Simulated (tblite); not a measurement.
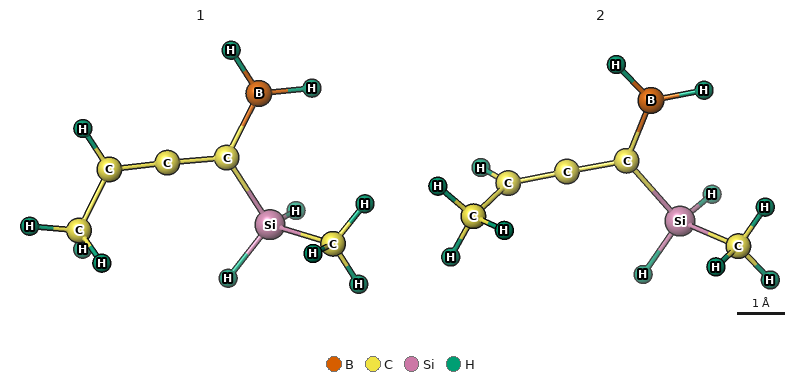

Two geometries of C5H11BSi, drawn at one scale. One is the start of a relaxation, the other its converged end. A ball-and-stick model, seen face on.

Theory: GFN2-xTB geometry optimisation, gas phase in tblite 0.8.0. 

**Which of the two is the end point?**

Structure 2 is the relaxed one. The largest move after the best rigid fit is that of an H atom, 2.01 Å. Largest moves by element: H 2.01 Å, C 0.75 Å, B 0.44 Å, Si 0.32 Å. Some distances before and after: C–Si 1.833 → 1.903 Å, C–Si 1.864 → 1.899 Å, C–H 1.116 → 1.090 Å, B–C 1.564 → 1.539 Å. Bond angles that change, for instance: C–C–H 120.2° → 115.8°, C–C–C 121.5° → 124.8°, C–C–Si 120.3° → 117.9°. Among other motions, groups turn about C–C by about 60°. Over 135 geometry steps the energy falls by 1.187 eV. The run took 0.78 s on 1 thread of Arm Neoverse V2, on a shared host.
